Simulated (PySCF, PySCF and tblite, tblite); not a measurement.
# C4HF2O3−: conformers and averaged spectra

Which conformers does C4HF2O3− (`O=C/C(F)=C(\F)C(=O)[O-]`) populate, and what do their averaged NMR parameters look like?

Programs: PySCF 2.14.0 with density-fitted response routines of our own, and tblite 0.8.0. All values are computed, except where a source is named. Atoms count from 0 throughout.

## (1) The starting structure

10 atoms, charge -1, multiplicity 1; geometry from: MMFF94s geometry.

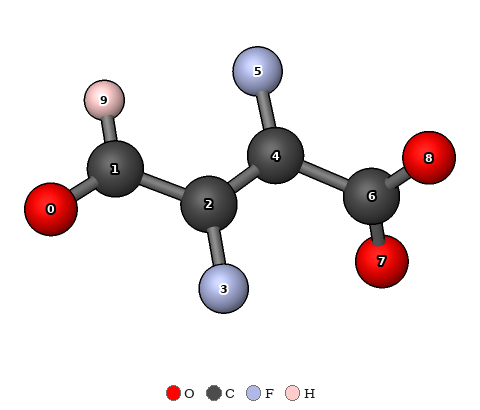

The starting geometry (oxygen red, carbon dark grey, fluorine light blue, hydrogen pink), atoms numbered.

## (2) GFN2-xTB relaxation, conformer 1

Job settings and geometry (Å):

```
{"job": {"xc": "GFN2-xTB", "basis": "xTB", "kind": "relax"}, "charge": -1, "multiplicity": 1}
O      2.728200     0.770100     0.811300
C      1.849600     0.036600     0.344500
C      0.446900     0.407700     0.231900
F      0.118200     1.659200     0.640400
C     -0.451300    -0.452500    -0.254400
F     -0.076200    -1.695400    -0.644100
C     -1.896700    -0.005600    -0.363600
O     -2.143100     0.823000    -1.277200
O     -2.670200    -0.554200     0.477400
H      2.103500    -0.984300     0.011300
```

Started as:

```sh
$ OMP_NUM_THREADS=1 python ens_run.py task.json out
```

The driver reads the study from task.json and runs its stages one after another.

The program printed:

```text
step      E/eV     max force
  0    -841.64225    2.846
  1    -841.76929    2.255
  2    -841.81346    1.027
  3    -841.83410    0.582
  4    -841.85132    0.356
  5    -841.86014    0.385
  6    -841.86611    0.351
  7    -841.87237    0.245
  8    -841.87683    0.155
  9    -841.87910    0.143
 10    -841.88109    0.137
 11    -841.88347    0.169
 12    -841.88569    0.142
 13    -841.88785    0.140
 14    -841.88970    0.139
 15    -841.89123    0.119
 16    -841.89234    0.103
 17    -841.89312    0.073
 18    -841.89367    0.076
 19    -841.89411    0.067
 20    -841.89452    0.064
 21    -841.89495    0.059
 22    -841.89551    0.091
 23    -841.89632    0.100
 24    -841.89737    0.103
 25    -841.89840    0.102
 26    -841.89910    0.065
 27    -841.89942    0.047
 28    -841.89962    0.047
 29    -841.89985    0.051
 30    -841.90012    0.058
 31    -841.90051    0.071
 32    -841.90114    0.110
 33    -841.90212    0.138
 34    -841.90336    0.146
 35    -841.90481    0.164
 36    -841.90648    0.154
 37    -841.90853    0.169
 38    -841.90661    0.566
 39    -841.91363    0.229
 40    -841.91651    0.185
 41    -841.91944    0.386
 42    -841.92220    0.167
 43    -841.92292    0.093
 44    -841.92365    0.068
 45    -841.92419    0.081
 46    -841.92523    0.080
 47    -841.92588    0.101
 48    -841.92807    0.145
 49    -841.93007    0.131
 50    -841.93161    0.090
 51    -841.93234    0.070
 52    -841.93280    0.065
 53    -841.93319    0.069
 54    -841.93360    0.078
 55    -841.93404    0.081
 56    -841.93455    0.067
 57    -841.93518    0.093
 58    -841.93590    0.093
 59    -841.93677    0.105
 60    -841.93777    0.110
 61    -841.93885    0.120
 62    -841.93964    0.091
 63    -841.94006    0.063
 64    -841.94024    0.068
 65    -841.94041    0.041
 66    -841.94053    0.038
 67    -841.94053    0.038
 68    -841.94057    0.032
 69    -841.94062    0.023
 70    -841.94067    0.027
 71    -841.94070    0.030
 72    -841.94078    0.038
 73    -841.94097    0.049
 74    -841.94108    0.039
 75    -841.94115    0.019
 76    -841.94119    0.019
 77    -841.94124    0.026
 78    -841.94131    0.029
 79    -841.94139    0.030
 80    -841.94143    0.020
 81    -841.94145    0.010
 82    -841.94146    0.009
 83    -841.94148    0.009
 84    -841.94149    0.012
 85    -841.94150    0.009
 86    -841.94151    0.008
 87    -841.94151    0.007
 88    -841.94152    0.007
 89    -841.94152    0.005
 90    -841.94153    0.005
 91    -841.94153    0.006
 92    -841.94154    0.008
 93    -841.94155    0.010
 94    -841.94156    0.010
 95    -841.94156    0.010
 96    -841.94157    0.009
 97    -841.94158    0.010
 98    -841.94159    0.009
 99    -841.94159    0.007
100    -841.94159    0.004
101    -841.94160    0.004
102    -841.94160    0.004
```

Relaxing gained 0.299 eV and moved the atoms by 0.27 Å on average (rms).

**GFN2-xTB relaxation, conformer 2**

Job settings and geometry (Å):

```
{"job": {"xc": "GFN2-xTB", "basis": "xTB", "kind": "relax"}, "charge": -1, "multiplicity": 1}
O     -2.431600     0.843900    -0.501000
C     -1.912200    -0.098400     0.051200
C     -0.448500    -0.345700     0.198400
F     -0.167400    -1.467300     0.863900
C      0.487300     0.464500    -0.271200
F      0.174500     1.615000    -0.924200
C      1.931700     0.059100    -0.051400
O      2.306500    -0.991800    -0.640600
O      2.595000     0.814900     0.717600
H     -2.526400    -0.889600     0.534800
```

The program printed:

```text
step      E/eV     max force
  0    -841.59690    3.051
  1    -841.78497    1.121
  2    -841.81221    0.549
  3    -841.82412    0.469
  4    -841.83238    0.381
  5    -841.83918    0.325
  6    -841.85234    0.286
  7    -841.86047    0.281
  8    -841.86786    0.276
  9    -841.87210    0.274
 10    -841.87474    0.134
 11    -841.87614    0.096
 12    -841.87749    0.099
 13    -841.87878    0.147
 14    -841.87989    0.139
 15    -841.88064    0.075
 16    -841.88115    0.057
 17    -841.88151    0.053
 18    -841.88183    0.065
 19    -841.88220    0.061
 20    -841.88274    0.084
 21    -841.88352    0.093
 22    -841.88451    0.096
 23    -841.88566    0.096
 24    -841.88689    0.108
 25    -841.88802    0.096
 26    -841.88885    0.102
 27    -841.88947    0.090
 28    -841.89002    0.072
 29    -841.89056    0.068
 30    -841.89104    0.066
 31    -841.89146    0.082
 32    -841.89175    0.090
 33    -841.89223    0.070
 34    -841.89275    0.061
 35    -841.89319    0.080
 36    -841.89381    0.101
 37    -841.89493    0.143
 38    -841.89660    0.217
 39    -841.89991    0.227
 40    -841.90312    0.142
 41    -841.90444    0.126
 42    -841.90103    0.568
 43    -841.90544    0.068
 44    -841.90577    0.048
 45    -841.90659    0.104
 46    -841.90692    0.088
 47    -841.90773    0.105
 48    -841.90835    0.138
 49    -841.90921    0.114
 50    -841.90978    0.100
 51    -841.91062    0.107
 52    -841.91178    0.145
 53    -841.91330    0.227
 54    -841.91568    0.301
 55    -841.91862    0.251
 56    -841.92109    0.132
 57    -841.92248    0.111
 58    -841.92326    0.179
 59    -841.92365    0.111
 60    -841.92405    0.081
 61    -841.92443    0.049
 62    -841.92462    0.056
 63    -841.92476    0.038
 64    -841.92476    0.038
 65    -841.92479    0.028
 66    -841.92484    0.031
 67    -841.92494    0.034
 68    -841.92504    0.035
 69    -841.92519    0.046
 70    -841.92546    0.064
 71    -841.92575    0.063
 72    -841.92594    0.038
 73    -841.92602    0.041
 74    -841.92606    0.021
 75    -841.92609    0.016
 76    -841.92612    0.014
 77    -841.92614    0.014
 78    -841.92616    0.011
 79    -841.92617    0.010
 80    -841.92617    0.007
 81    -841.92618    0.009
 82    -841.92619    0.010
 83    -841.92620    0.013
 84    -841.92622    0.016
 85    -841.92624    0.016
 86    -841.92626    0.013
 87    -841.92627    0.010
 88    -841.92628    0.011
 89    -841.92629    0.011
 90    -841.92630    0.009
 91    -841.92630    0.008
 92    -841.92631    0.008
 93    -841.92631    0.005
 94    -841.92631    0.006
 95    -841.92632    0.005
 96    -841.92632    0.006
 97    -841.92632    0.007
 98    -841.92633    0.006
 99    -841.92633    0.005
100    -841.92633    0.005
101    -841.92633    0.004
102    -841.92634    0.004
```

The energy fell by 0.329 eV, and the atoms moved 0.28 Å (root mean square).

## (3) Shieldings, conformer 1: KT2/pcSseg-1 in water

Job settings and geometry (Å):

```
{"job": {"xc": "KT2", "basis": "pcSseg-1", "solvent": "water", "kind": "nmr", "pop": true}, "charge": -1, "multiplicity": 1}
O      2.771231     0.645574     0.970546
C      1.861152    -0.002725     0.490589
C      0.532253     0.456973     0.179032
F      0.236952     1.740223     0.523915
C     -0.420727    -0.253274    -0.474888
F     -0.086982    -1.510345    -0.844189
C     -1.994605    -0.013407    -0.419913
O     -2.574313     0.615037    -1.275570
O     -2.323197    -0.605881     0.609849
H      2.007119    -1.067521     0.218101
```

The program printed:

```text
coarse grid: 10400 points
cycle   1  E = -586.3034255660  dE =  1.629e+00  |g| = 1.632e+00  |ddm| = 3.090e+00
cycle   2  E = -582.9424542090  dE =  3.361e+00  |g| = 4.149e+00  |ddm| = 6.810e+00
cycle   3  E = -586.6961429339  dE = -3.754e+00  |g| = 5.708e-01  |ddm| = 5.931e+00
cycle   4  E = -586.7480508027  dE = -5.191e-02  |g| = 3.770e-01  |ddm| = 8.797e-01
cycle   5  E = -586.7629365060  dE = -1.489e-02  |g| = 2.628e-01  |ddm| = 4.275e-01
cycle   6  E = -586.7763645488  dE = -1.343e-02  |g| = 4.858e-02  |ddm| = 2.148e-01
cycle   7  E = -586.7767564317  dE = -3.919e-04  |g| = 2.368e-02  |ddm| = 6.649e-02
cycle   8  E = -586.7768707958  dE = -1.144e-04  |g| = 8.782e-03  |ddm| = 3.109e-02
cycle   9  E = -586.7768884125  dE = -1.762e-05  |g| = 1.658e-03  |ddm| = 8.790e-03
cycle  10  E = -586.7768886942  dE = -2.817e-07  |g| = 1.077e-03  |ddm| = 1.828e-03
final grid: 107040 points
cycle  11  E = -586.9842013477  dE = -2.208e-04  |g| = 3.925e-02  |ddm| = 7.278e-02
cycle  12  E = -586.9835463138  dE =  6.550e-04  |g| = 7.501e-02  |ddm| = 8.606e-02
cycle  13  E = -586.9844396547  dE = -8.933e-04  |g| = 6.974e-03  |ddm| = 6.053e-02
cycle  14  E = -586.9844475037  dE = -7.849e-06  |g| = 2.731e-03  |ddm| = 9.250e-03
cycle  15  E = -586.9844490213  dE = -1.518e-06  |g| = 6.051e-04  |ddm| = 2.802e-03
cycle  16  E = -586.9844490690  dE = -4.769e-08  |g| = 3.831e-04  |ddm| = 8.659e-04
cycle  17  E = -586.9844490980  dE = -2.895e-08  |g| = 1.318e-04  |ddm| = 3.495e-04
cycle  18  E = -586.9844491012  dE = -3.192e-09  |g| = 2.774e-05  |ddm| = 1.127e-04
cycle  19  E = -586.9844491013  dE = -1.373e-10  |g| = 1.188e-05  |ddm| = 3.292e-05
converged SCF energy = -586.9844491013

GIAO shielding tensors (ppm)
atom      isotropic    diamagn.    paramagn.     s11        s22        s33       span
  0 O     -193.604     396.196    -589.800   -741.702   -271.301    432.192   1173.895
  1 C       14.044     249.539    -235.495    -65.509      8.886     98.755    164.264
  2 C       43.058     252.164    -209.106     17.189     24.691     87.293     70.104
  3 F      358.002     475.918    -117.916    308.775    351.735    413.497    104.721
  4 C        8.064     256.246    -248.183    -77.626     13.989     87.828    165.455
  5 F      290.606     476.774    -186.169    227.010    263.830    380.977    153.967
  6 C       36.191     247.514    -211.324    -58.552     49.167    117.958    176.509
  7 O       17.712     404.932    -387.220   -156.519    -18.768    228.423    384.942
  8 O      -23.640     407.884    -431.524   -208.888     -2.811    140.780    349.668
  9 H       21.971      29.494      -7.523     18.892     22.606     24.415      5.523
```

It took 40 s on 1 thread of AMD EPYC, shared host; peak memory 0.56 GiB.

Key values: HOMO -5.54 eV, LUMO -2.44 eV.

## (4) Single-point energy, conformer 1: B3LYP/def2-SVP in water

Changed since step 3:

```diff
@@ -1,2 +1,2 @@
-{"job": {"xc": "KT2", "basis": "pcSseg-1", "solvent": "water", "kind": "nmr", "pop": true}, "charge": -1, "multiplicity": 1}
+{"job": {"xc": "B3LYP", "basis": "def2-SVP", "solvent": "water", "kind": "sp"}, "charge": -1, "multiplicity": 1}
 O      2.771231     0.645574     0.970546
```

The program printed:

```text
coarse grid: 10400 points
cycle   1  E = -577.5209030041  dE =  1.563e+00  |g| = 1.488e+00  |ddm| = 3.891e+00
cycle   2  E = -575.8576342692  dE =  1.663e+00  |g| = 3.192e+00  |ddm| = 5.370e+00
cycle   3  E = -577.9102678905  dE = -2.053e+00  |g| = 3.205e-01  |ddm| = 4.281e+00
cycle   4  E = -577.9227296918  dE = -1.246e-02  |g| = 2.468e-01  |ddm| = 5.016e-01
cycle   5  E = -577.9329008093  dE = -1.017e-02  |g| = 9.132e-02  |ddm| = 2.406e-01
cycle   6  E = -577.9345551015  dE = -1.654e-03  |g| = 1.851e-02  |ddm| = 8.855e-02
cycle   7  E = -577.9346175521  dE = -6.245e-05  |g| = 7.556e-03  |ddm| = 2.402e-02
cycle   8  E = -577.9346284498  dE = -1.090e-05  |g| = 1.849e-03  |ddm| = 9.918e-03
cycle   9  E = -577.9346292090  dE = -7.592e-07  |g| = 5.715e-04  |ddm| = 2.124e-03
final grid: 107040 points
cycle  10  E = -578.0424418159  dE = -2.339e-05  |g| = 6.300e-03  |ddm| = 2.230e-02
cycle  11  E = -578.0424266463  dE =  1.517e-05  |g| = 1.110e-02  |ddm| = 1.449e-02
cycle  12  E = -578.0424485414  dE = -2.190e-05  |g| = 1.159e-03  |ddm| = 1.034e-02
cycle  13  E = -578.0424487970  dE = -2.556e-07  |g| = 2.019e-04  |ddm| = 1.457e-03
cycle  14  E = -578.0424488037  dE = -6.718e-09  |g| = 6.906e-05  |ddm| = 2.483e-04
cycle  15  E = -578.0424488047  dE = -9.509e-10  |g| = 1.885e-05  |ddm| = 7.432e-05
converged SCF energy = -578.0424488047
```

Wall time 14 s (1 thread of AMD EPYC, shared host); peak memory 0.58 GiB.

In short: HOMO -6.23 eV, LUMO -1.59 eV.

## (5) Shieldings, conformer 2: KT2/pcSseg-1 in water

Job settings and geometry (Å):

```
{"job": {"xc": "KT2", "basis": "pcSseg-1", "solvent": "water", "kind": "nmr", "pop": false}, "charge": -1, "multiplicity": 1}
O     -2.467767     0.961884    -0.320884
C     -1.934158    -0.015702     0.163529
C     -0.539775    -0.366873     0.138447
F     -0.277945    -1.546425     0.784019
C      0.510003     0.252469    -0.457543
F      0.263605     1.391557    -1.119634
C      2.042869     0.041257    -0.078358
O      2.749322    -0.718420    -0.703158
O      2.203221     0.793541     0.884776
H     -2.540493    -0.788633     0.686279
```

The program printed:

```text
coarse grid: 10400 points
cycle   1  E = -586.3051276726  dE =  1.629e+00  |g| = 1.627e+00  |ddm| = 3.109e+00
cycle   2  E = -583.0612978227  dE =  3.244e+00  |g| = 4.062e+00  |ddm| = 6.804e+00
cycle   3  E = -586.6950916747  dE = -3.634e+00  |g| = 5.723e-01  |ddm| = 5.901e+00
cycle   4  E = -586.7507988918  dE = -5.571e-02  |g| = 3.534e-01  |ddm| = 8.709e-01
cycle   5  E = -586.7606448171  dE = -9.846e-03  |g| = 2.730e-01  |ddm| = 4.220e-01
cycle   6  E = -586.7753922440  dE = -1.475e-02  |g| = 4.115e-02  |ddm| = 2.196e-01
cycle   7  E = -586.7756534057  dE = -2.612e-04  |g| = 2.087e-02  |ddm| = 5.736e-02
cycle   8  E = -586.7757329559  dE = -7.955e-05  |g| = 8.784e-03  |ddm| = 2.916e-02
cycle   9  E = -586.7757509060  dE = -1.795e-05  |g| = 1.826e-03  |ddm| = 9.564e-03
cycle  10  E = -586.7757513429  dE = -4.369e-07  |g| = 1.023e-03  |ddm| = 1.985e-03
final grid: 107040 points
cycle  11  E = -586.9821689530  dE = -2.104e-04  |g| = 3.929e-02  |ddm| = 7.117e-02
cycle  12  E = -586.9815152532  dE =  6.537e-04  |g| = 7.499e-02  |ddm| = 8.720e-02
cycle  13  E = -586.9824109226  dE = -8.957e-04  |g| = 6.103e-03  |ddm| = 6.057e-02
cycle  14  E = -586.9824168341  dE = -5.912e-06  |g| = 2.604e-03  |ddm| = 8.479e-03
cycle  15  E = -586.9824182485  dE = -1.414e-06  |g| = 5.580e-04  |ddm| = 2.760e-03
cycle  16  E = -586.9824182881  dE = -3.955e-08  |g| = 3.563e-04  |ddm| = 7.648e-04
cycle  17  E = -586.9824183124  dE = -2.430e-08  |g| = 1.231e-04  |ddm| = 3.222e-04
cycle  18  E = -586.9824183151  dE = -2.784e-09  |g| = 2.773e-05  |ddm| = 1.060e-04
cycle  19  E = -586.9824183153  dE = -1.276e-10  |g| = 1.125e-05  |ddm| = 3.048e-05
converged SCF energy = -586.9824183153

GIAO shielding tensors (ppm)
atom      isotropic    diamagn.    paramagn.     s11        s22        s33       span
  0 O     -201.692     403.123    -604.814   -736.965   -264.002    395.892   1132.857
  1 C        8.120     245.364    -237.245    -62.181      4.781     81.759    143.940
  2 C       42.733     256.905    -214.172     -3.417     42.954     88.663     92.080
  3 F      361.867     476.758    -114.891    348.674    364.891    372.036     23.362
  4 C       18.127     253.335    -235.208    -49.758     18.261     85.879    135.638
  5 F      287.083     476.135    -189.052    203.232    243.744    414.273    211.042
  6 C       35.528     248.452    -212.923    -58.145     50.641    114.089    172.234
  7 O       17.889     405.255    -387.366   -157.606    -17.171    228.445    386.051
  8 O      -26.168     407.998    -434.166   -223.615     -3.242    148.353    371.969
  9 H       21.787      26.833      -5.046     19.594     22.009     23.759      4.165
```

Wall time 33 s (1 thread of AMD EPYC, shared host); peak memory 0.65 GiB.

In short: HOMO -5.47 eV, LUMO -2.51 eV.

## (6) Single-point energy, conformer 2: B3LYP/def2-SVP in water

Changed since step 5:

```diff
@@ -1,2 +1,2 @@
-{"job": {"xc": "KT2", "basis": "pcSseg-1", "solvent": "water", "kind": "nmr", "pop": false}, "charge": -1, "multiplicity": 1}
+{"job": {"xc": "B3LYP", "basis": "def2-SVP", "solvent": "water", "kind": "sp"}, "charge": -1, "multiplicity": 1}
 O     -2.467767     0.961884    -0.320884
```

The program printed:

```text
coarse grid: 10400 points
cycle   1  E = -577.5228665979  dE =  1.564e+00  |g| = 1.484e+00  |ddm| = 3.888e+00
cycle   2  E = -575.9156204827  dE =  1.607e+00  |g| = 3.141e+00  |ddm| = 5.133e+00
cycle   3  E = -577.9101719507  dE = -1.995e+00  |g| = 3.168e-01  |ddm| = 3.994e+00
cycle   4  E = -577.9228861289  dE = -1.271e-02  |g| = 2.380e-01  |ddm| = 5.027e-01
cycle   5  E = -577.9321102338  dE = -9.224e-03  |g| = 9.442e-02  |ddm| = 2.376e-01
cycle   6  E = -577.9338892915  dE = -1.779e-03  |g| = 1.505e-02  |ddm| = 8.811e-02
cycle   7  E = -577.9339284926  dE = -3.920e-05  |g| = 6.975e-03  |ddm| = 2.057e-02
cycle   8  E = -577.9339376722  dE = -9.180e-06  |g| = 1.830e-03  |ddm| = 9.612e-03
final grid: 107040 points
cycle   9  E = -578.0411487926  dE = -2.052e-05  |g| = 6.879e-03  |ddm| = 1.989e-02
cycle  10  E = -578.0411339261  dE =  1.487e-05  |g| = 1.142e-02  |ddm| = 1.538e-02
cycle  11  E = -578.0411570515  dE = -2.313e-05  |g| = 8.098e-04  |ddm| = 9.830e-03
cycle  12  E = -578.0411571726  dE = -1.211e-07  |g| = 2.480e-04  |ddm| = 9.276e-04
cycle  13  E = -578.0411571825  dE = -9.918e-09  |g| = 1.001e-04  |ddm| = 2.879e-04
cycle  14  E = -578.0411571844  dE = -1.841e-09  |g| = 3.513e-05  |ddm| = 1.028e-04
cycle  15  E = -578.0411571846  dE = -2.324e-10  |g| = 9.587e-06  |ddm| = 3.797e-05
converged SCF energy = -578.0411571846
```

Run time: 14 s. Hardware: 1 thread of AMD EPYC, shared host; peak memory 0.58 GiB.

This run: HOMO -6.17 eV, LUMO -1.66 eV.

## (7) Couplings, conformer 1: B3LYP/pcJ-1+6-31G*

Job settings and geometry (Å):

```
{"job": {"xc": "B3LYP", "basis": {"default": "6-31G*", "H": "pcJ-1", "F": "pcJ-1"}, "nuclei": ["H", "F", "P", "Si", "B"], "kind": "j"}, "charge": -1, "multiplicity": 1}
O      2.771231     0.645574     0.970546
C      1.861152    -0.002725     0.490589
C      0.532253     0.456973     0.179032
F      0.236952     1.740223     0.523915
C     -0.420727    -0.253274    -0.474888
F     -0.086982    -1.510345    -0.844189
C     -1.994605    -0.013407    -0.419913
O     -2.574313     0.615037    -1.275570
O     -2.323197    -0.605881     0.609849
H      2.007119    -1.067521     0.218101
```

The program printed:

```text
coarse grid: 10400 points
cycle   1  E = -578.0007355725  dE =  1.728e+00  |g| = 1.508e+00  |ddm| = 3.586e+00
cycle   2  E = -575.3503987030  dE =  2.650e+00  |g| = 3.752e+00  |ddm| = 4.671e+00
cycle   3  E = -578.3702140732  dE = -3.020e+00  |g| = 4.945e-01  |ddm| = 3.961e+00
cycle   4  E = -578.4002090336  dE = -2.999e-02  |g| = 3.701e-01  |ddm| = 7.648e-01
cycle   5  E = -578.4218912564  dE = -2.168e-02  |g| = 1.728e-01  |ddm| = 4.065e-01
cycle   6  E = -578.4280059181  dE = -6.115e-03  |g| = 2.253e-02  |ddm| = 1.564e-01
cycle   7  E = -578.4280819779  dE = -7.606e-05  |g| = 1.303e-02  |ddm| = 2.854e-02
cycle   8  E = -578.4281140247  dE = -3.205e-05  |g| = 3.957e-03  |ddm| = 1.480e-02
cycle   9  E = -578.4281175367  dE = -3.512e-06  |g| = 9.677e-04  |ddm| = 4.323e-03
final grid: 107040 points
cycle  10  E = -578.3881183563  dE = -8.018e-05  |g| = 6.880e-03  |ddm| = 1.727e-02
cycle  11  E = -578.3881013431  dE =  1.701e-05  |g| = 1.222e-02  |ddm| = 1.255e-02
cycle  12  E = -578.3881256283  dE = -2.429e-05  |g| = 1.659e-03  |ddm| = 9.080e-03
cycle  13  E = -578.3881261370  dE = -5.088e-07  |g| = 5.355e-04  |ddm| = 1.949e-03
cycle  14  E = -578.3881261902  dE = -5.320e-08  |g| = 1.452e-04  |ddm| = 5.557e-04
cycle  15  E = -578.3881261942  dE = -3.908e-09  |g| = 6.014e-05  |ddm| = 1.637e-04
cycle  16  E = -578.3881261949  dE = -7.335e-10  |g| = 1.989e-05  |ddm| = 6.498e-05
converged SCF energy = -578.3881261949

Indirect spin-spin couplings (Hz)
  i      j    bonds     total        FC       PSO       DSO        SD
  3 F    5 F    3   -135.258   -16.664  -134.900    -1.440    17.746
  3 F    9 H    3     25.269    28.444    -1.390    -1.944     0.159
  5 F    9 H    4      6.901     5.542    -0.155     1.671    -0.156
```

It took 40 s on 1 thread of AMD EPYC, shared host; peak memory 0.82 GiB.

This run: HOMO -1.89 eV, LUMO 2.35 eV.

(Part 1 of 2 ends here.)
